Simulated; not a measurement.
## Nudged elastic band of ZnSiH4ClF

The run: nudged elastic band of ZnSiH4ClF. Method and program: RHF/def2-SVP.

It belongs to a series of runs on one base structure; here: band between the two ends. Figures and captions count atoms from 1; the log counts them from 0 in places.

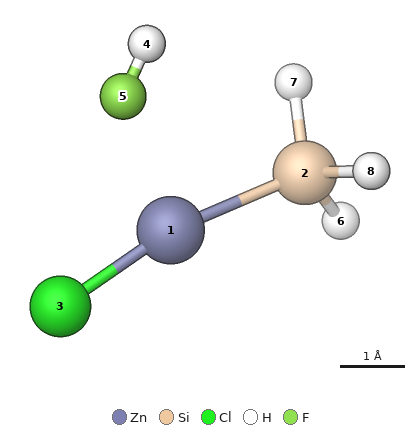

The structure as given in the input (ball-and-stick view, seen at a tilt; atoms are numbered from 1 in the order of the input). Sticks mark near contacts.

## Summary

```tsv
quantity	value
outcome	converged
highest image above the start	1.669 eV
highest image above the end	2.064 eV
hardware	2 threads of Arm Neoverse V2, 24 GiB of memory available, shared host
wall time	3.3 min (CPU time 6.2 min)
peak memory	0.21 GiB
```

Whether the highest image is a saddle point, and of what order, was not checked.

## Input
```yaml
crystal:
  periodic: [false, false, false]
  atoms:
    - { symbol: Zn, position_ang: [0.436634, -1.160912, -0.529104] }
    - { symbol: Si, position_ang: [0.667523, 0.714353, 1.010855] }
    - { symbol: Cl, position_ang: [0.652507, -2.953115, -1.723725] }
    - { symbol: H, position_ang: [-2.122871, 0.372737, -1.349707] }
    - { symbol: F, position_ang: [-1.71081, -0.423461, -1.474688] }
    - { symbol: H, position_ang: [2.066637, 0.984173, 1.432744] }
    - { symbol: H, position_ang: [0.147782, 1.967377, 0.389186] }
    - { symbol: H, position_ang: [-0.137602, 0.498947, 2.244341] }
basis:
  gaussian: { orbitals: def2-SVP }
hamiltonian:
  xc: hf
neb:
  order_check: false
  images: 7
  f_tol: 0.05
  max_iterations: 60
  final_atoms:
    - { symbol: Zn, position_ang: [-0.72524697, -1.50161477, -1.33405841] }
    - { symbol: Si, position_ang: [0.40744493, 0.99346437, 0.8561951] }
    - { symbol: Cl, position_ang: [0.40952363, -3.08787363, -2.1892585] }
    - { symbol: H, position_ang: [0.82406068, -0.08265465, -0.09643132] }
    - { symbol: F, position_ang: [-1.85085257, -0.29487542, -0.71331436] }
    - { symbol: H, position_ang: [1.6452856, 1.47040162, 1.51140295] }
    - { symbol: H, position_ang: [-0.21448523, 2.09355935, 0.10153661] }
    - { symbol: H, position_ang: [-0.49593005, 0.40969213, 1.86382993] }
  initial_path:
    images:
      - { positions_ang: [[0.436634, -1.160912, -0.529104], [0.667523, 0.714353, 1.010855], [0.652507, -2.953115, -1.723725], [-2.122871, 0.372737, -1.349707], [-1.71081, -0.423461, -1.474688], [2.066637, 0.984173, 1.432744], [0.147782, 1.967377, 0.389186], [-0.137602, 0.498947, 2.244341]] }
      - { positions_ang: [[0.36364951, -1.2378078, -0.53337662], [0.57895725, 0.74516149, 0.98147516], [0.57166922, -2.97005796, -1.79840692], [-1.76729902, 0.32007971, -1.14540309], [-1.6188355, -0.37971625, -1.47115128], [1.98822808, 1.004284, 1.32734724], [0.04102839, 1.9999369, 0.39868808], [-0.15759792, 0.51821891, 2.24072943]] }
      - { positions_ang: [[0.29066502, -1.3147036, -0.53764924], [0.49039151, 0.77596999, 0.95209533], [0.49083143, -2.98700092, -1.87308885], [-1.41172704, 0.26742241, -0.94109918], [-1.52686101, -0.33597151, -1.46761457], [1.90981915, 1.024395, 1.22195047], [-0.06572522, 2.03249681, 0.40819017], [-0.17759385, 0.53749083, 2.23711786]] }
      - { positions_ang: [[0.21768053, -1.3915994, -0.54192186], [0.40182576, 0.80677848, 0.92271549], [0.40999365, -3.00394388, -1.94777077], [-1.05615506, 0.21476512, -0.73679528], [-1.43488651, -0.29222676, -1.46407785], [1.83141023, 1.044506, 1.11655371], [-0.17247884, 2.06505671, 0.41769225], [-0.19758977, 0.55676274, 2.2335063]] }
      - { positions_ang: [[0.14469605, -1.4684952, -0.54619447], [0.31326001, 0.83758697, 0.89333565], [0.32915587, -3.02088684, -2.02245269], [-0.70058308, 0.16210783, -0.53249137], [-1.34291202, -0.24848202, -1.46054113], [1.75300131, 1.064617, 1.01115695], [-0.27923245, 2.09761661, 0.42719434], [-0.2175857, 0.57603466, 2.22989473]] }
      - { positions_ang: [[-0.07278971, -1.47677509, -0.74316046], [0.33680624, 0.87655632, 0.88405051], [0.34924781, -3.03763354, -2.06415414], [-0.31942214, 0.10091721, -0.42347636], [-1.46989715, -0.26008037, -1.27373444], [1.72607238, 1.16606315, 1.13621845], [-0.26304564, 2.0966023, 0.34577991], [-0.28717179, 0.53444902, 2.13837853]] }
      - { positions_ang: [[-0.29027546, -1.48505498, -0.94012644], [0.36035247, 0.91552567, 0.87476538], [0.36933975, -3.05438024, -2.1058556], [0.0617388, 0.03972659, -0.31446134], [-1.59688229, -0.27167872, -1.08692775], [1.69914345, 1.26750931, 1.26127995], [-0.24685884, 2.09558798, 0.26436548], [-0.35675787, 0.49286339, 2.04686233]] }
      - { positions_ang: [[-0.50776122, -1.49333488, -1.13709243], [0.3838987, 0.95449502, 0.86548024], [0.38943169, -3.07112694, -2.14755705], [0.44289974, -0.02146403, -0.20544633], [-1.72386743, -0.28327707, -0.90012106], [1.67221452, 1.36895546, 1.38634145], [-0.23067204, 2.09457367, 0.18295105], [-0.42634396, 0.45127776, 1.95534613]] }
      - { positions_ang: [[-0.72524697, -1.50161477, -1.33405841], [0.40744493, 0.99346437, 0.8561951], [0.40952363, -3.08787363, -2.1892585], [0.82406068, -0.08265465, -0.09643132], [-1.85085257, -0.29487542, -0.71331436], [1.6452856, 1.47040162, 1.51140295], [-0.21448523, 2.09355935, 0.10153661], [-0.49593005, 0.40969213, 1.86382993]] }
```

Launched with:
```bash
dft run input.yaml --threads 2 --pin off --max-ram 3072MiB --backend cpu --events-out ev --progress --plain --runs-dir out
```

## The program's output
```
Engine: dft, aarch64-unknown-linux-gnu
Functional definition: HF
  exchange = exact_x
  correlation = 0
1021 factors; integrals over basis functions are off by at most 2.9e-4 eV
mean field evaluation 1: about -71495.5690 eV, gradient 2.8e1 eV
mean field evaluation 2: about -71495.7126 eV, gradient 2.8e1 eV
mean field evaluation 4: about -71497.9218 eV, gradient 2.8e0 eV
mean field evaluation 8: about -71497.9574 eV, gradient 2.9e-4 eV
mean field -71497.95744984 eV, -2627.5014732254 hartree, gradient 3.5e-5 eV, S^2 0.000000; 0 other end points of the search recorded, 0 dependent functions left out
the calculation of the forces begins
reference -71497.95744984 eV, -2627.5014732254 hartree; 37, 37 occupied and 64, 64 virtual orbitals, 1021 factors
1020 factors; integrals over basis functions are off by at most 8.5e-4 eV
mean field evaluation 16: about -71498.3374 eV, gradient 8.4e-1 eV
mean field -71498.35297263 eV, -2627.5160084198 hartree, gradient 1.5e-5 eV, S^2 0.000000; 0 other end points of the search recorded, 0 dependent functions left out
[... from here on the field's lines of each further geometry are left out, up to the last ...]
NEB iter   1: max|band force component| = 1.147e1 eV/Å  barrier→ = 2.1434 eV  barrier← = 2.5389 eV  Δτ_max = 0.2000 Å  (348 SCF iters)
NEB iter   2: max|band force component| = 1.604e0 eV/Å  barrier→ = 1.9253 eV  barrier← = 2.3208 eV  Δτ_max = 0.2000 Å  (253 SCF iters)
NEB iter   3: max|band force component| = 6.366e-1 eV/Å  barrier→ = 1.8635 eV  barrier← = 2.2591 eV  Δτ_max = 0.1973 Å  (256 SCF iters)
NEB iter   4: max|band force component| = 1.332e0 eV/Å  barrier→ = 2.1134 eV  barrier← = 2.5090 eV  Δτ_max = 0.1020 Å  (255 SCF iters)
NEB iter   5: max|band force component| = 1.252e0 eV/Å  barrier→ = 2.0667 eV  barrier← = 2.4623 eV  Δτ_max = 0.0997 Å  (261 SCF iters)
NEB iter   6: max|band force component| = 1.469e0 eV/Å  barrier→ = 1.8775 eV  barrier← = 2.2730 eV  Δτ_max = 0.0497 Å  (262 SCF iters)
NEB iter   7: max|band force component| = 1.467e0 eV/Å  barrier→ = 1.6673 eV  barrier← = 2.0628 eV  Δτ_max = 0.1012 Å  (252 SCF iters)
NEB iter   8: max|band force component| = 1.351e0 eV/Å  barrier→ = 1.3568 eV  barrier← = 1.7523 eV  Δτ_max = 0.2000 Å  (265 SCF iters)
NEB iter   9: max|band force component| = 1.466e0 eV/Å  barrier→ = 1.4543 eV  barrier← = 1.8498 eV  Δτ_max = 0.1000 Å  (255 SCF iters)
NEB iter  10: max|band force component| = 6.051e-1 eV/Å  barrier→ = 1.6199 eV  barrier← = 2.0155 eV  Δτ_max = 0.2000 Å  (253 SCF iters)
NEB iter  11: max|band force component| = 1.534e0 eV/Å  barrier→ = 1.9985 eV  barrier← = 2.3940 eV  Δτ_max = 0.0992 Å  (251 SCF iters)
NEB iter  12: max|band force component| = 1.824e0 eV/Å  barrier→ = 1.8592 eV  barrier← = 2.2548 eV  Δτ_max = 0.0503 Å  (247 SCF iters)
NEB iter  13: max|band force component| = 1.420e0 eV/Å  barrier→ = 1.7206 eV  barrier← = 2.1161 eV  Δτ_max = 0.0500 Å  (250 SCF iters)
NEB iter  14: max|band force component| = 1.009e0 eV/Å  barrier→ = 1.6475 eV  barrier← = 2.0430 eV  Δτ_max = 0.1007 Å  (251 SCF iters)
NEB iter  15: max|band force component| = 7.342e-1 eV/Å  barrier→ = 1.3843 eV  barrier← = 1.7798 eV  Δτ_max = 0.2000 Å  (247 SCF iters)
NEB iter  16: max|band force component| = 1.581e0 eV/Å  barrier→ = 0.9604 eV  barrier← = 1.3559 eV  Δτ_max = 0.1005 Å  (244 SCF iters)
NEB iter  17: max|band force component| = 8.631e-1 eV/Å  barrier→ = 1.0490 eV  barrier← = 1.4445 eV  CI = image 2  Δτ_max = 0.2000 Å  (238 SCF iters)
NEB iter  18: max|band force component| = 1.738e0 eV/Å  barrier→ = 1.5103 eV  barrier← = 1.9058 eV  CI = image 2  Δτ_max = 0.1010 Å  (234 SCF iters)
NEB iter  19: max|band force component| = 1.157e0 eV/Å  barrier→ = 1.5964 eV  barrier← = 1.9919 eV  CI = image 2  Δτ_max = 0.2000 Å  (230 SCF iters)
NEB iter  20: max|band force component| = 4.501e-1 eV/Å  barrier→ = 1.7011 eV  barrier← = 2.0966 eV  CI = image 2  Δτ_max = 0.1943 Å  (240 SCF iters)
NEB iter  21: max|band force component| = 8.787e-1 eV/Å  barrier→ = 1.7266 eV  barrier← = 2.1222 eV  CI = image 2  Δτ_max = 0.0983 Å  (237 SCF iters)
NEB iter  22: max|band force component| = 3.686e-1 eV/Å  barrier→ = 1.6815 eV  barrier← = 2.0770 eV  CI = image 2  Δτ_max = 0.1651 Å  (243 SCF iters)
NEB iter  23: max|band force component| = 4.091e-1 eV/Å  barrier→ = 1.6816 eV  barrier← = 2.0772 eV  CI = image 2  Δτ_max = 0.0810 Å  (240 SCF iters)
NEB iter  24: max|band force component| = 7.411e-2 eV/Å  barrier→ = 1.6698 eV  barrier← = 2.0653 eV  CI = image 2  Δτ_max = 0.0526 Å  (243 SCF iters)
NEB iter  25: max|band force component| = 7.870e-2 eV/Å  barrier→ = 1.6700 eV  barrier← = 2.0655 eV  CI = image 2  Δτ_max = 0.0263 Å  (246 SCF iters)
the calculation of the forces begins
reference -71498.30810894 eV, -2627.5143597098 hartree; 37, 37 occupied and 64, 64 virtual orbitals, 1019 factors
1021 factors; integrals over basis functions are off by at most 7.9e-4 eV
mean field evaluation 1728: about -71496.2886 eV, gradient 1.2e-4 eV
mean field -71496.28861604 eV, -2627.4401447146 hartree, gradient 9.9e-6 eV, S^2 0.000000; 1 other end points of the search recorded, 0 dependent functions left out
the calculation of the forces begins
reference -71496.28861604 eV, -2627.4401447146 hartree; 37, 37 occupied and 64, 64 virtual orbitals, 1021 factors
NEB iter  26: max|band force component| = 1.945e-2 eV/Å  barrier→ = 1.6688 eV  barrier← = 2.0644 eV  CI = image 2  Δτ_max = 0.0000 Å  (579 SCF iters)
```

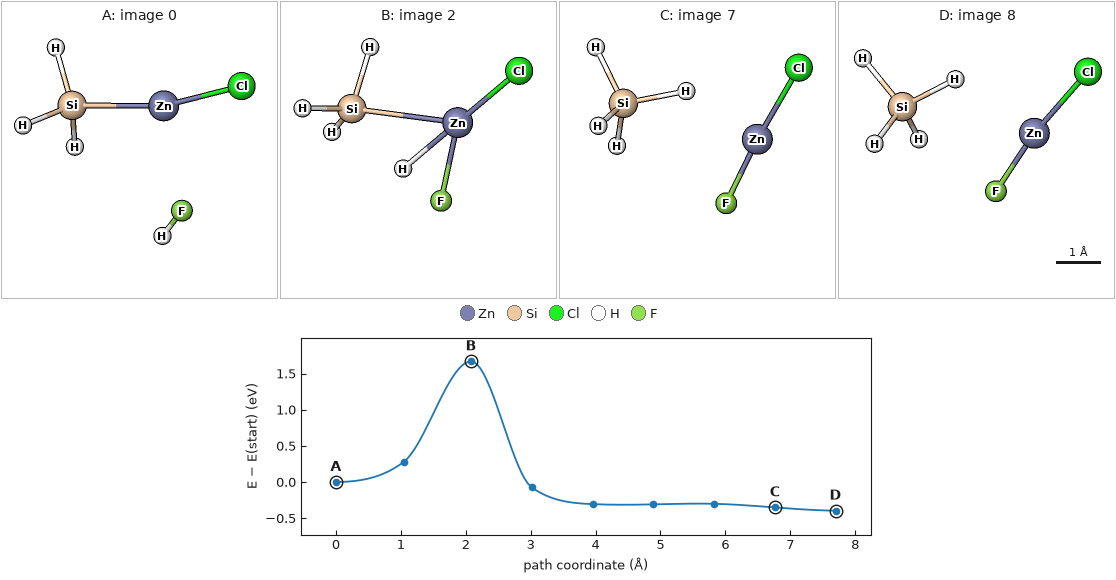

Images of the last band (counted from 0; ball-and-stick, seen at a tilt) above the energy along the path; the line is a cubic interpolation that uses the forces. The highest image is number 2, 1.669 eV above the start and 2.064 eV above the end (the climbing image); the end lies 0.396 eV below the start. The path is 7.70 Å long. The band converged in 26 iterations.

```
Total energy: -71496.28861604 eV, -2627.4401447146 hartree
Atom 0 at    -0.048833    -1.264508    -0.981381 Å, force     0.010091    -0.004332     0.006321 eV/Å
Atom 1 at     0.214496     0.854581     0.819434 Å, force     0.001106    -0.002514     0.002275 eV/Å
Atom 2 at     0.977832    -3.067176    -1.507288 Å, force     0.000901    -0.001644    -0.001844 eV/Å
Atom 3 at    -0.970597     0.311333    -0.504128 Å, force     0.006941    -0.004797     0.006618 eV/Å
Atom 4 at    -1.598351    -0.181071    -1.388190 Å, force    -0.019609     0.007643    -0.011946 eV/Å
Atom 5 at     1.674375     0.558939     0.790768 Å, force    -0.000072     0.001292     0.001281 eV/Å
Atom 6 at     0.047561     2.313116     0.611717 Å, force     0.000440     0.002345     0.000013 eV/Å
Atom 7 at    -0.296683     0.474885     2.158970 Å, force     0.000203     0.002006    -0.002718 eV/Å
Dipole moment:    -0.053881     0.306321     0.176327 e Å
this run last wrote the band of iteration 26 to [file]
```

## The last band as extended XYZ (Å, eV, eV/Å)
```
8
Properties=species:S:1:pos:R:3:forces:R:3 image=0 energy=-71497.95745
Zn    0.4366   -1.1609   -0.5291    0.0255   0.0026  -0.0062
Si    0.6675    0.7144    1.0109   -0.0063  -0.0022   0.0140
Cl    0.6525   -2.9531   -1.7237   -0.0069   0.0041   0.0063
H    -2.1229    0.3727   -1.3497   -0.0187   0.0253  -0.0032
F    -1.7108   -0.4235   -1.4747    0.0117  -0.0211  -0.0024
H     2.0666    0.9842    1.4327   -0.0046  -0.0092  -0.0107
H     0.1478    1.9674    0.3892   -0.0031  -0.0030  -0.0065
H    -0.1376    0.4989    2.2443    0.0022   0.0035   0.0089
8
Properties=species:S:1:pos:R:3:forces:R:3 image=1 energy=-71497.68019
Zn    0.2358   -1.2128   -0.6645    0.1957   0.0368   0.2195
Si    0.4494    0.6998    0.8921    0.1720  -0.1156   0.0534
Cl    0.8588   -3.0603   -1.5915   -0.1109   0.0021  -0.0719
H    -1.4958    0.4621   -0.8852   -0.3670   0.1193  -0.2695
F    -1.6887   -0.2150   -1.4626   -0.0679  -0.0021  -0.0582
H     1.9071    0.8328    1.0796    0.1682   0.1751   0.2109
H    -0.0551    2.0351    0.4312   -0.0508  -0.1992  -0.1159
H    -0.2118    0.4584    2.2010    0.0607  -0.0164   0.0316
8
Properties=species:S:1:pos:R:3:forces:R:3 image=2 energy=-71496.28862
Zn   -0.0488   -1.2645   -0.9814    0.0101  -0.0043   0.0063
Si    0.2145    0.8546    0.8194    0.0011  -0.0025   0.0023
Cl    0.9778   -3.0672   -1.5073    0.0009  -0.0016  -0.0018
H    -0.9706    0.3113   -0.5041    0.0069  -0.0048   0.0066
F    -1.5984   -0.1811   -1.3882   -0.0196   0.0076  -0.0119
H     1.6744    0.5589    0.7908   -0.0001   0.0013   0.0013
H     0.0476    2.3131    0.6117    0.0004   0.0023   0.0000
H    -0.2967    0.4749    2.1590    0.0002   0.0020  -0.0027
8
Properties=species:S:1:pos:R:3:forces:R:3 image=3 energy=-71498.03194
Zn   -0.3962   -1.4248   -1.3769   -0.2627  -0.1460  -0.3092
Si    0.2439    0.9752    0.9168    0.0161   0.1000   0.0806
Cl    1.0510   -2.9913   -1.3888    0.0693   0.0656   0.1057
H    -0.5955    0.3508   -0.1384    0.2901   0.0248   0.2726
F    -1.8014   -0.4139   -1.7219   -0.1516  -0.1743  -0.2733
H     1.6544    0.5556    0.7492   -0.0139  -0.0017  -0.0208
H     0.1051    2.4299    0.7332    0.0421   0.0928   0.0924
H    -0.2615    0.5187    2.2267    0.0105   0.0389   0.0520
8
Properties=species:S:1:pos:R:3:forces:R:3 image=4 energy=-71498.26217
Zn   -0.6806   -1.5254   -1.5716   -0.0141  -0.0067  -0.0140
Si    0.3724    0.9953    0.9643    0.0073   0.0021   0.0057
Cl    1.0077   -2.7135   -1.0273   -0.0059   0.0183   0.0233
H    -0.4249    0.3793   -0.1322    0.0098   0.0025   0.0003
F    -2.1160   -0.6992   -2.1430   -0.0161  -0.0161  -0.0281
H     1.8015    0.7148    0.7253    0.0107   0.0073  -0.0009
H     0.1121    2.4493    0.9434    0.0002   0.0015   0.0130
H    -0.0723    0.3995    2.2411    0.0080  -0.0089   0.0006
8
Properties=species:S:1:pos:R:3:forces:R:3 image=5 energy=-71498.26560
Zn   -0.8113   -1.5461   -1.4917   -0.0025  -0.0061  -0.0031
Si    0.4570    1.0127    0.9014   -0.0033   0.0007  -0.0128
Cl    0.8227   -2.7716   -0.8688    0.0031   0.0144   0.0104
H     0.0097    0.5332   -0.4362   -0.0136   0.0022   0.0038
F    -2.2462   -0.7145   -2.0540    0.0038  -0.0029  -0.0094
H     1.9325    1.0443    0.9220    0.0009  -0.0107  -0.0062
H    -0.1026    2.3645    1.1054    0.0081   0.0023   0.0125
H    -0.0620    0.0775    1.9219    0.0034   0.0002   0.0048
8
Properties=species:S:1:pos:R:3:forces:R:3 image=6 energy=-71498.25763
Zn   -0.8335   -1.5554   -1.4677   -0.0031  -0.0019   0.0020
Si    0.4687    1.0273    0.8972   -0.0018   0.0021  -0.0007
Cl    0.7340   -2.9952   -1.3377    0.0001  -0.0024  -0.0082
H     0.3385    0.3309   -0.4114    0.0093  -0.0044   0.0001
F    -2.2425   -0.5210   -1.6013    0.0038   0.0037   0.0130
H     1.9088    1.1725    1.1926   -0.0019   0.0036   0.0073
H    -0.1872    2.3456    0.7987   -0.0010   0.0017  -0.0070
H    -0.1870    0.1954    1.9295   -0.0054  -0.0024  -0.0065
8
Properties=species:S:1:pos:R:3:forces:R:3 image=7 energy=-71498.30811
Zn   -0.7841   -1.5047   -1.3706    0.0053   0.0010   0.0086
Si    0.4388    1.0043    0.8498   -0.0053   0.0013  -0.0014
Cl    0.5804   -3.1043   -1.7201   -0.0087  -0.0080  -0.0274
H     0.6340    0.1470   -0.3546    0.0250  -0.0131   0.0052
F    -2.0569   -0.3232   -1.0946    0.0148   0.0146   0.0393
H     1.7857    1.3028    1.3823   -0.0105   0.0115   0.0146
H    -0.2586    2.2441    0.4656   -0.0074  -0.0069  -0.0273
H    -0.3396    0.2340    1.8422   -0.0131  -0.0005  -0.0115
8
Properties=species:S:1:pos:R:3:forces:R:3 image=8 energy=-71498.35297
Zn   -0.7252   -1.5016   -1.3341    0.0018   0.0111   0.0017
Si    0.4074    0.9935    0.8562   -0.0257   0.0066  -0.0117
Cl    0.4095   -3.0879   -2.1893    0.0017   0.0026  -0.0034
H     0.8241   -0.0827   -0.0964    0.0163  -0.0293  -0.0030
F    -1.8509   -0.2949   -0.7133    0.0048  -0.0059   0.0066
H     1.6453    1.4704    1.5114    0.0290  -0.0056   0.0075
H    -0.2145    2.0936    0.1015   -0.0160   0.0168  -0.0087
H    -0.4959    0.4097    1.8638   -0.0119   0.0034   0.0109
```
